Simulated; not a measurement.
# H$_{23}$NO$_{10}$: molecular dynamics (part 5 of 5)

The same run, continued: H$_{23}$NO$_{10}$ (disordered cell, 34 atoms in the cell); DFT r2SCAN-D3(BJ), scalar-relativistic, plane waves, PAW, no spin polarisation; cutoff 500 eV, 1×1×1 k-mesh, Fermi–Dirac smearing of 0.02 eV. It belongs to a series of runs on one base structure; here: dynamics from the start.

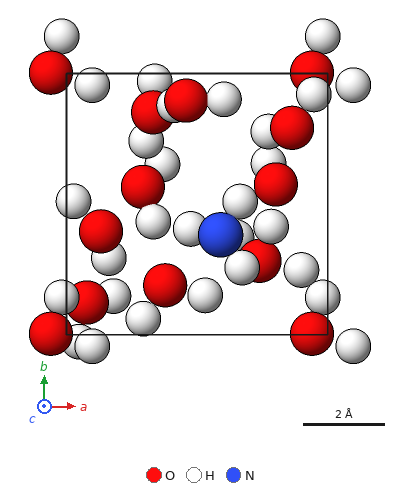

Figure 1. The geometry at step 64 of the log (spheres-only view of the cell of the calculation, along the c axis).

### Remarks

Notes on the run: the dispersion correction has no parameters fitted for this combination and takes those fitted for r2SCAN with other terms. The input asks for low accuracy. The k-point mesh may be coarse for a cell of this size, so the results may not be converged. So short a trajectory is not equilibrated. The logged temperature at the start can lie below the typed one, since it is counted over all degrees of freedom.

Timing: the r2SCAN-D3(BJ) dynamics run behind this (34 atoms in its input) took 15 min of wall time on one thread of Arm Neoverse V1, with a peak memory of 0.56 GiB. The host was shared, so the time is rough. The program was a development build.
